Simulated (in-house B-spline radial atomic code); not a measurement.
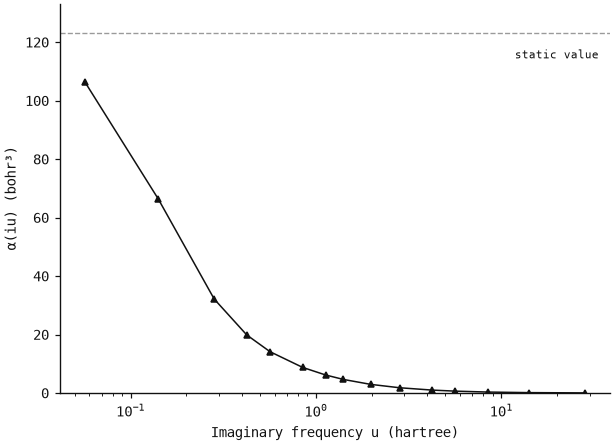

Dipole polarisability at imaginary frequency of Ac II (Ac⁺), [Rn] 7s². Relativistic RPA on Dirac–Hartree–Fock, no-pair Dirac–Coulomb, finite nucleus, computed with a B-spline radial code.

**What follows from the curve?**

The static dipole polarisability is 123 bohr³; α(iu) falls to half of it near u = 0.16 hartree. The Casimir–Polder integral gives C₆ = 1850 hartree bohr⁶ for two such species.

Note: RPA unstable for a multipole; RPA puts the weak triplet-like excitations of an outer s2 shell too low.

The calculation behind this took 32 s (wall time) on one thread (processor not recorded).
